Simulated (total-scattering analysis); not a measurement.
# Heating the fcc solid solution Cu₀.₆₂Ni₀.₃₈: what happens to the pair distribution function

500 atoms of the fcc solid solution Cu₀.₆₂Ni₀.₃₈ were heated step by step at zero pressure. The method: classical molecular dynamics, EAM Cu-Ni potential (Onat and Durukanoglu, J. Phys.: Condens. Matter 26, 035404 (2014)). On the left stands the X-ray G(r) at four temperatures, each an average over 5.2 ps, on the right the mean square displacement along one direction.

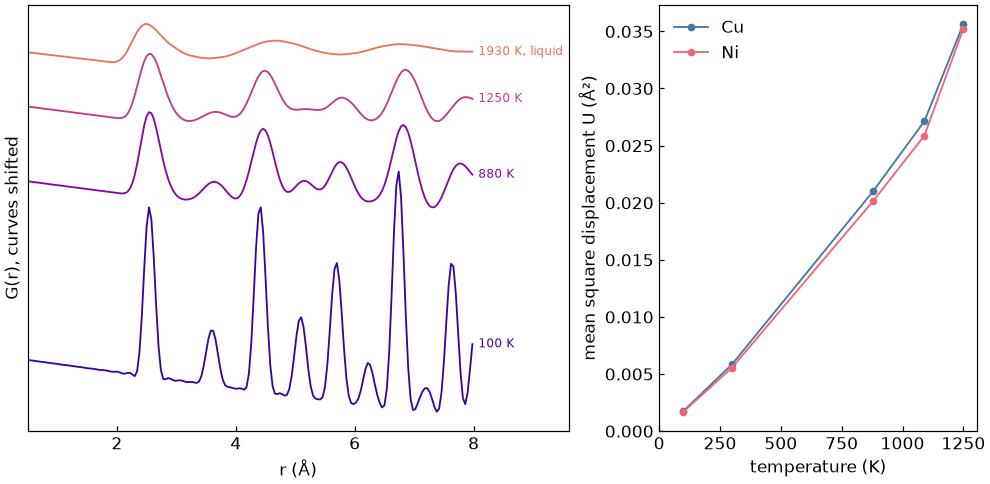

The peaks of G(r) are the distances between atoms; small ripples between them can come from the limited range of Q. Heating makes them wider and lower, since every atom swings further: U of Cu grows from 0.0059 Å² at 300 K to 0.036 Å² at 1250 K. Over that range T rises 4.2-fold and U between 6.1-fold (Cu) and 6.3-fold (Ni), more than in proportion, since the vibrations aren't quite harmonic. The motion is classical, so U goes to zero with the temperature; real atoms keep their zero-point motion. The crystal still holds at 1250 K, and the run at 1930 K is liquid. The melting point can't be read off from that: a small perfect crystal without a surface overheats, so it may even lie below 1250 K.

Unless a measurement is named, the values are calculated.

The run (LAMMPS, dynamics of 29500 steps in all, Cu31Ni19, 500 atoms) took 28 s on 1 thread of AMD EPYC 9R14 (Zen 4), shared host.
